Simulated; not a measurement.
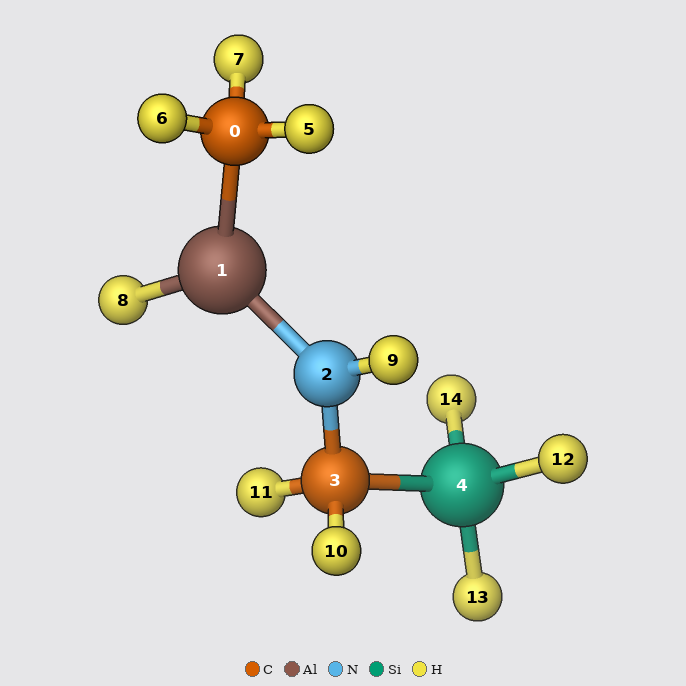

Starting geometry of the run. Atoms are numbered from 0, in the order of the input.

Input:

```yaml
crystal:
  periodic: [false, false, false]
  atoms:
    - {symbol: C, position_ang: [-2.238783, 1.277325, 1.713054]}
    - {symbol: Al, position_ang: [-1.547854, 0.261302, 0.200520]}
    - {symbol: N, position_ang: [0.066888, -0.470723, 0.299568]}
    - {symbol: C, position_ang: [0.779801, -1.220477, -0.723447]}
    - {symbol: Si, position_ang: [2.338440, -0.309829, -1.274381]}
    - {symbol: H, position_ang: [-1.542700, 1.301883, 2.555396]}
    - {symbol: H, position_ang: [-3.182517, 0.855831, 2.073473]}
    - {symbol: H, position_ang: [-2.449800, 2.312803, 1.427073]}
    - {symbol: H, position_ang: [-2.322873, 0.020850, -1.164060]}
    - {symbol: H, position_ang: [0.626137, -0.348249, 1.131955]}
    - {symbol: H, position_ang: [1.031969, -2.236945, -0.391263]}
    - {symbol: H, position_ang: [0.129111, -1.347688, -1.595474]}
    - {symbol: H, position_ang: [3.178804, -0.022875, -0.077632]}
    - {symbol: H, position_ang: [3.146273, -1.108415, -2.239704]}
    - {symbol: H, position_ang: [1.965204, 0.984506, -1.905779]}
basis:
  gaussian: {orbitals: def2-SVP}
hamiltonian: {xc: {name: BLYP}, dispersion: d3bjatm}
md: {timestep: 2 fs, n_steps: 20, ensemble: nvt_nose_hoover, temperature: 1000, initial_velocities: maxwell_boltzmann, seed: 966}
```

Command:

```sh
dft run in.yaml --threads 4 --pin off --events-out ev --progress --plain --max-ram 10444MiB
```

Output (its end):

```
mean field -18191.48235213 eV, -668.5246458111 hartree, gradient 1.7e-5 eV, S^2 0.000000; 1 other end points of the search recorded, 0 dependent functions left out
the calculation of the forces begins
reference -18191.48279130 eV, -668.5246619503 hartree; 28, 28 occupied and 100, 100 virtual orbitals, 1457 factors
md step    20: t =    40.00 fs  T =   505.1 K  F+E_penalty+E_count = -18192.11867990 eV  E_kin = 0.848707 eV  conserved = -18191.33265091 eV  (31 SCF iters, 5 dispersion substeps)
Total energy: -18192.11911907 eV, -668.5480465644 hartree
Atom 0 at    -2.657068     1.384623     1.666357 Å, force     0.093596     0.833011    -1.319495 eV/Å
Atom 1 at    -1.479407     0.327340     0.367003 Å, force    -0.528123    -0.824040    -1.393373 eV/Å
Atom 2 at     0.103866    -0.621300     0.401121 Å, force     0.129140    -0.022568     2.064815 eV/Å
Atom 3 at     0.807247    -1.147990    -0.772334 Å, force     0.786126    -2.524296     0.255201 eV/Å
Atom 4 at     2.460705    -0.379406    -1.404362 Å, force    -0.147898     1.461639     0.344387 eV/Å
Atom 5 at    -2.059990     1.989943     2.384452 Å, force    -0.126906    -0.173249     0.089879 eV/Å
Atom 6 at    -3.398263     0.745230     2.222192 Å, force     0.249202     0.419288    -0.373828 eV/Å
Atom 7 at    -3.194245     2.185161     0.967063 Å, force     0.611235    -1.491309     1.205376 eV/Å
Atom 8 at    -2.065897    -0.126933    -1.207574 Å, force     0.234662     0.689416     1.076549 eV/Å
Atom 9 at     0.452540    -0.949173     1.372856 Å, force    -0.056739     0.601911    -1.945090 eV/Å
Atom 10 at     1.020271    -2.325747    -0.714128 Å, force    -0.764297     1.746750    -0.013784 eV/Å
Atom 11 at     0.181441    -0.972870    -1.656930 Å, force    -0.497003    -0.198119    -0.288719 eV/Å
Atom 12 at     3.654790    -0.489863    -0.487237 Å, force    -0.039244    -0.310125    -0.158055 eV/Å
Atom 13 at     2.842934    -0.597655    -2.884927 Å, force    -0.241285    -0.283228     0.680746 eV/Å
Atom 14 at     2.050603     1.074648    -1.288774 Å, force     0.297533     0.074918    -0.224609 eV/Å
Dipole moment:     0.017195    -0.096455     0.385067 e Å
```

Self-consistency was reached.

Run time: the run behind this (15 atoms in its input) took 16 s (wall time) on 4 threads of Intel Xeon 6975P-C. The host was shared, and the program was a development build.
